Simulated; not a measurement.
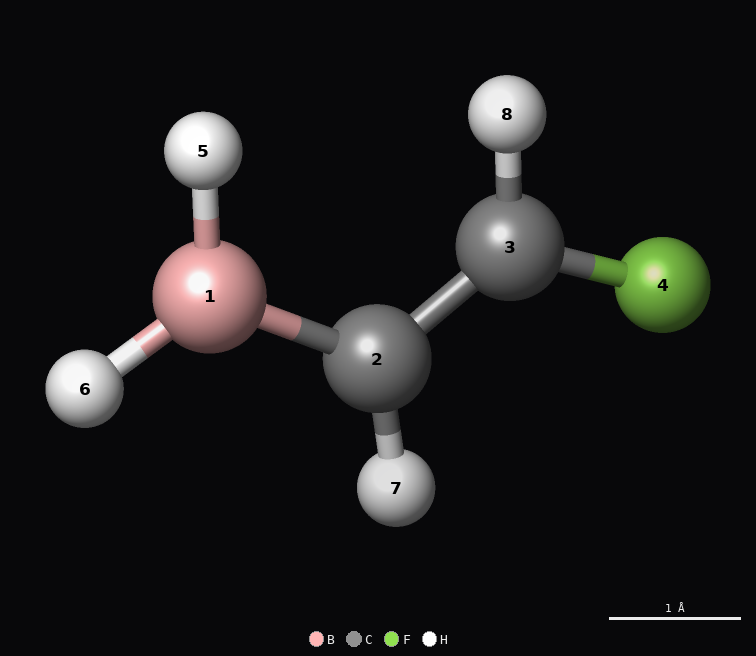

The atoms are numbered. The geometry was computed by an optimisation with PBE0-D4/def2-TZVP. No frequency run is at hand to confirm it as a minimum.

What is the geometry at B1?

B1 has 3 neighbours (C2 at 1.52, H5 at 1.20, H6 at 1.20 Å); the arrangement is trigonal planar.

Describe the coordination of atom 2.

C2 has 3 neighbours (B1 at 1.52, C3 at 1.33, H7 at 1.09 Å); the arrangement is trigonal planar.

Describe the coordination of atom 3.

C3 has 3 neighbours (C2 at 1.33, F4 at 1.32, H8 at 1.09 Å); the arrangement is trigonal planar.

What is the dihedral angle B1–C2–C3–F4?

180° in size, that is anti.

The PBE0-D4/def2-TZVP relaxation behind this (8 atoms in its input) took 18 s (wall time) on 2 threads of Arm Neoverse V1. The host was shared, and the program was a development build.
